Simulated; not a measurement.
# V_C–H in C: formation energy and charge states

A C vacancy with one hydrogen atom (V_C–H) in C (Fd3̄m), in a supercell of 128 atoms. The energies are PBEsol results of an electronic-structure code. Formation energies are given with chemical potentials of the pure elements. The solid line is the lowest formation energy, dotted lines continue each charge state, and the slope is the charge.

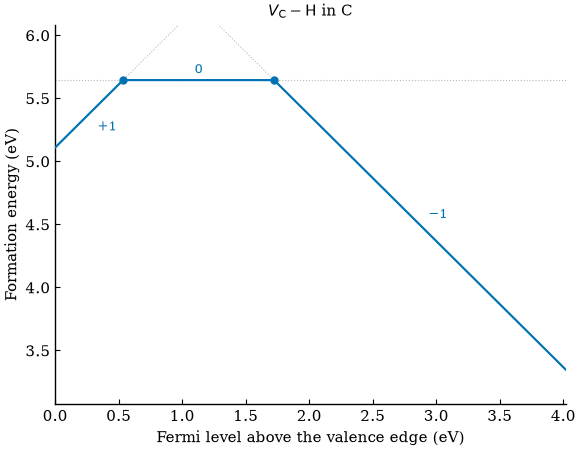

From the valence edge to the conduction edge the lowest charge state goes +1 → 0 → −1. The transition levels are ε(+1/0) = 0.53 eV and ε(0/−1) = 1.72 eV, counted from the valence edge.

```
charge state  formation energy at the valence edge (eV)  at the conduction edge (eV)
          +1                                       5.11                         9.13
           0                                       5.64                         5.64
          −1                                       7.37                         3.35
```

Charge states from +1 to −1 were run. The corrections for finite cell size reach 0.51 eV. The gap of 4.02 eV is that of PBEsol, which is as a rule too small; with a hybrid functional levels can move by an eV or more too. The chemical potential of H is that of the pure element; where a compound with the host's elements holds it more firmly, the true limit is lower, which raises all these energies alike and leaves the levels alone.

Values given without a source come from calculations.

Measured cost of this study's runs, whether or not they are used above, all on 4 threads of Arm Neoverse V2, shared host:

| run | level | formula | atoms | charge | k-mesh | cutoff | runs | wall time |
| --- | --- | --- | --- | --- | --- | --- | --- | --- |
| relaxation of atoms | PBEsol | HC127 | 128 | -1 | 1×1×1 | 420 eV | 1 | 2.2 min |
| relaxation of atoms | PBEsol, spin-polarised | HC127 | 128 | -1 | 1×1×1 | 420 eV | 1 | 2.5 min |
| relaxation of atoms | PBEsol, spin-polarised | HC127 | 128 | 0 | 1×1×1 | 420 eV | 1 | 4.3 min |
| relaxation of atoms | PBEsol | HC127 | 128 | +1 | 1×1×1 | 420 eV | 1 | 80 s |
| relaxation of atoms | PBEsol, spin-polarised | HC127 | 128 | +1 | 1×1×1 | 420 eV | 1 | 4.6 min |
| relaxation of atoms and bands | PBEsol | C | 2 | 0 | 4×4×4 | 420 eV | 1 | 0.51 s |
| SCF, from a saved state | PBEsol | HC127 | 128 | -1 | 2×2×2 | 420 eV | 1 | 95 s |
| SCF, from a saved state | PBEsol, spin-polarised | HC127 | 128 | 0 | 2×2×2 | 420 eV | 4 | 3.6 to 15 min each |
| SCF and fields at the nuclei, from a saved state | PBEsol, spin-polarised | HC127 | 128 | -1 | 2×2×2 | 420 eV | 1 | 3 min |
| SCF and fields at the nuclei, from a saved state | PBEsol, spin-polarised | HC127 | 128 | 0 | 2×2×2 | 420 eV | 1 | 4.2 min |
| SCF, from a saved state | PBEsol | HC127 | 128 | +1 | 2×2×2 | 420 eV | 1 | 97 s |
| SCF and fields at the nuclei, from a saved state | PBEsol, spin-polarised | HC127 | 128 | +1 | 2×2×2 | 420 eV | 1 | 3.8 min |
| SCF and bands | PBEsol | C | 2 | 0 | 8×8×8 | 420 eV | 1 | 0.57 s |
| place-levels (post-processing) | PBEsol | HC127 | 128 | 0 | – | – | 1 | 0.79 s |

Each time is that of one step. Some steps read the files of earlier runs, which need not all be listed here.
